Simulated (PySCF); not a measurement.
**Run report: Te⁻, atomic calculation**

System: Te⁻, configuration 1s2 2s2 2p6 3s2 3p6 3d10 4s2 4p6 4d10 5s2 5p5, multiplicity 2.
Method: unrestricted PBE, aug-cc-pwCVTZ-DK3 plus 1 even-tempered diffuse shell per l, spin-free X2C-1e, Gaussian nucleus (PySCF).

Input:
```python
from pyscf import gto, scf, dft, mp, cc
import basis_set_exchange as bse
mol = gto.M(atom="Te 0 0 0", charge=-1, spin=1, symmetry="D2h",
            basis=gto.basis.parse(bse.get_basis("aug-cc-pwCVTZ-DK3", elements=["Te"], fmt="nwchem", header=False, augment_diffuse=1)),
            nucmod="G")
mf = dft.UKS(mol, xc="PBE").sfx2c1e()
mf.irrep_nelec = {'Ag': (9, 9), 'B1g': (2, 2), 'B2g': (2, 2), 'B3g': (2, 2), 'B1u': (4, 4), 'B2u': (4, 4), 'B3u': (4, 3)}
mf.kernel()
```

The script is an equivalent of what the driver set up; the driver started from orbitals of its own, so the log can be shorter than this script's would be, and it computed the properties (radii, ⟨L²⟩, response) afterwards. It held the occupations shell by shell, which the script's counts by irreducible representation don't always enforce.

Hardware: 1 thread of Arm Neoverse V2, 23 GiB of memory available, shared host.

Launched within a batch (the task file carries these settings):
```bash
OMP_NUM_THREADS=1 python <driver script> TASK.json OUT
```

The program's output (extracts):
```
damping factor = 0
level_shift factor = 0
DIIS = <class 'pyscf.scf.diis.CDIIS'>
diis_start_cycle = 1
diis_space = 10
diis_damp = 0
SCF conv_tol = 1e-09
SCF conv_tol_grad = None
number electrons alpha = 27  beta = 26
XC functionals = PBE
    J. P. Perdew, K. Burke, and M. Ernzerhof.,  Phys. Rev. Lett. 77, 3865 (1996)
    J. P. Perdew, K. Burke, and M. Ernzerhof.,  Phys. Rev. Lett. 78, 1396 (1997)
    J. P. Perdew, K. Burke, and M. Ernzerhof.,  Phys. Rev. Lett. 77, 3865 (1996)
    J. P. Perdew, K. Burke, and M. Ernzerhof.,  Phys. Rev. Lett. 78, 1396 (1997)
cycle= 1 E= -6793.14553762185  delta_E= -0.0216  |g|= 0.0613  |ddm|= 0.507
cycle= 2 E= -6793.14541107191  delta_E= 0.000127  |g|= 0.0366  |ddm|= 0.107
cycle= 3 E= -6793.14570322907  delta_E= -0.000292  |g|= 0.0316  |ddm|= 0.0971
cycle= 4 E= -6793.14605990069  delta_E= -0.000357  |g|= 0.000899  |ddm|= 0.04
cycle= 5 E= -6793.14606060221  delta_E= -7.02e-07  |g|= 0.000407  |ddm|= 0.00367
cycle= 6 E= -6793.14606078392  delta_E= -1.82e-07  |g|= 7.94e-05  |ddm|= 0.00129
cycle= 7 E= -6793.14606078965  delta_E= -5.72e-09  |g|= 5.79e-06  |ddm|= 0.000248
cycle= 8 E= -6793.14606078968  delta_E= -3.27e-11  |g|= 5.99e-07  |ddm|= 2.72e-05
converged SCF energy = -6793.14606078968  <S^2> = 0.75455351  2S+1 = 2.0045483
```

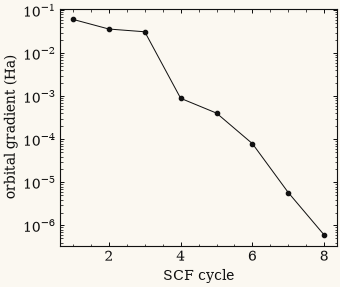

Fig. 1: Convergence: orbital gradient against the SCF cycle. The residual falls at every step. It goes from 0.061 to 6.0×10⁻⁷ in 8 steps.

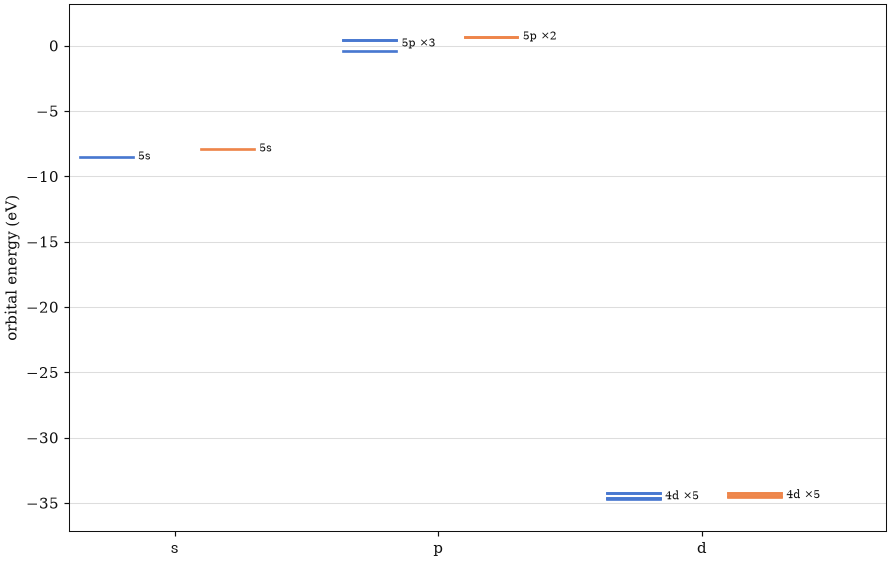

Fig. 2: Orbital energies of the mean field, from the top down to −34.7 eV, by angular momentum, α spin at the left of each column and β at the right; ×n counts the orbitals under one label. The highest filled orbital is 5p β at 0.697 eV, the lowest empty one p β at 0.879 eV. A filled level above zero isn't a property of the atom (see the remarks).

Results in brief:

```
      quantity                                        value
       outcome  converged; a filled orbital lies above zero
  total energy                           −6793.1461 hartree
          ⟨S²⟩                                        0.755
          ⟨L²⟩                                         2.03
SCF iterations                                            8
     wall time                                        3.6 s
```

Notes:

The highest filled orbital (5p, 0.697 eV) lies above zero. That is common for anions, where the functional's self-interaction leaves the outer electrons unbound; only the finite basis holds them, so such levels depend on it.
